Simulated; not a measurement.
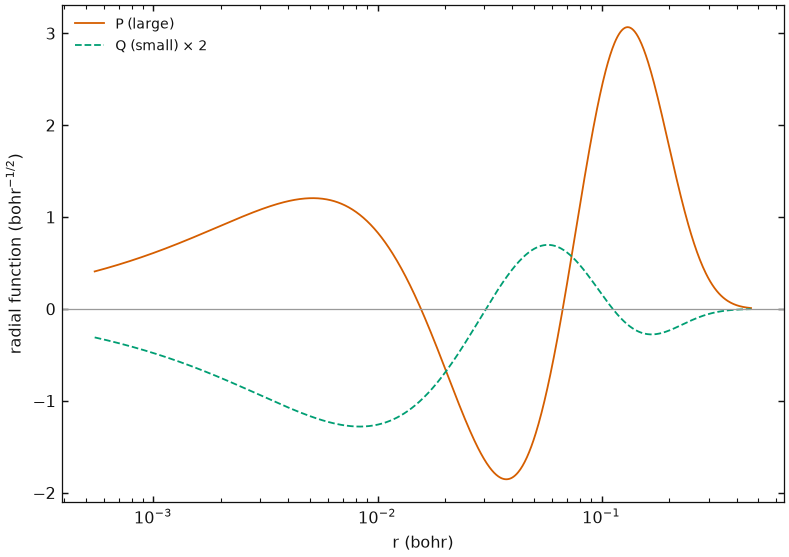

System: the uranium ion U⁷⁹⁺, configuration [Ne] 3s2 3p1 (3p1/2: 1). Level of theory: Dirac Kohn-Sham, B86b exchange with PBE correlation, spin-unpolarised, spherical densities, finite nucleus. Computed with the in-house radial solver.

```
Z 92
configuration [Ne] 3s2 3p1
relativity Dirac
functional b86_mgc,pbe
spin unpolarised
j_filling energy
nucleus finite rms 5.8571 fm
c 137.035999084
```

The run was one of a batch (task.json lists them), launched with:
```bash
python run_ks.py task.json out
```

The plot shows the large and small radial components of one occupied spinor.

### Which spinor (n, l, j) is it?

It is 3s1/2. The spinor has κ = −1: the large component has l = 0 and 2 radial nodes (r = 0.0156 and 0.0671 bohr), the small one has l = 1. The small component carries 1.2 % of the norm; ⟨r⟩ = 0.137 bohr and the eigenvalue is −11.78 keV. The nodes of P give n − l − 1 and its extent picks the shell; Q has as many nodes as P for κ < 0 and one more for κ > 0.

The run behind this took 0.04 s (wall time) on one thread (processor not recorded).
